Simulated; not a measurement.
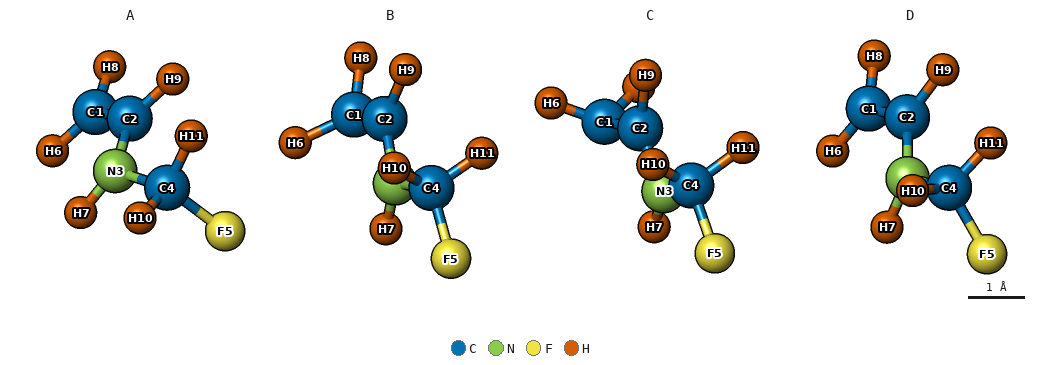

4 geometries from one relaxation of C3H6FN, in shuffled order. Style: ball-and-stick. Shown from a free direction.

The run was meant to prepare an end point of a later path (hydrogen shift) calculation, from a guessed geometry; whether the relaxed structure still is that end point isn't judged here.

All numbers below come from RKS PBE0-D4/def2-SVP. (no spin polarisation; force threshold 0.02 eV/Å; at most 50 steps)

**Order the frames from highest to lowest energy.**

C, B, D, A. They are steps 0, 4, 8, 18, at +93.9 kcal/mol, +28.3 kcal/mol, +6.49 kcal/mol relative to the last. H7 moves most after the best rigid fit: 1.37 Å. By element the largest moves are H 1.37 Å, F 1.06 Å, N 0.75 Å, C 0.28 Å. Some distances before and after: C1–C2 1.487 → 1.338 Å, N3–C4 1.526 → 1.402 Å, C2–N3 1.288 → 1.384 Å, C1–H6 1.023 → 1.094 Å. Among the angles between lasting bonds that change: C4–N3–H7 144.9° → 116.2°, C2–C1–H8 107.4° → 120.1°, C2–N3–H7 103.4° → 115.9°. The energy falls by 93.9 kcal/mol in 17 accepted moves (18 points after the start). Largest force component: 5.2 eV/Å at the start, 0.009 eV/Å at the end. The line search rejected the trial step at point 15 of the run, counted from 0.

Run time: the PBE0-D4/def2-SVP relaxation behind this (11 atoms in its input) took 36 s (wall time) on 2 threads of Intel Xeon Platinum 8488C (Sapphire Rapids), with a peak memory of 0.23 GiB. Command: `dft run input.yaml --threads 2 --pin off --max-ram 3072MiB --backend cpu --events-out ev --progress --plain --runs-dir out`. The host was shared, and the program was a development build.
